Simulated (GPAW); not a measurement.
# Band structure of MoSeS

A single layer of MoSeS with a hexagonal cell, 3.2 Å from its lowest to its highest nuclei, a = 3.249 Å in the plane. The plot shows bands calculated in GPAW with the PBE functional (a plane-wave cutoff of 450 eV). Dots are the computed points. Zero is the top of the valence band.

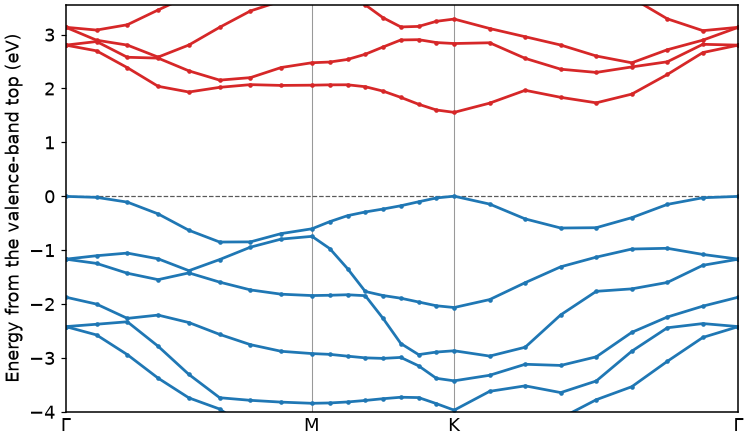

**Where on the path does the valence band peak?** At K.

**Where does the lowest empty state lie?** At K.

**Is the gap on this path direct, and how large is it?** Direct, 1.56 eV.

Gaps from PBE tend to fall short of measured ones, often by a third or more. Spin–orbit coupling isn't included.

Measured cost of this study's runs, whether or not they are used above (GPAW, PBE, MoSeS, 3 atoms, cutoff 450 eV), all on 8 MPI ranks of Intel Xeon Platinum 8375C at 2.90GHz (Ice Lake), shared host:

| run | k-mesh | wall time |
| --- | --- | --- |
| SCF | 12×12×1 | 12 s |
| bands | – | 9.9 s |

Each time is that of one step. Some steps read the files of earlier runs, which need not all be listed here.
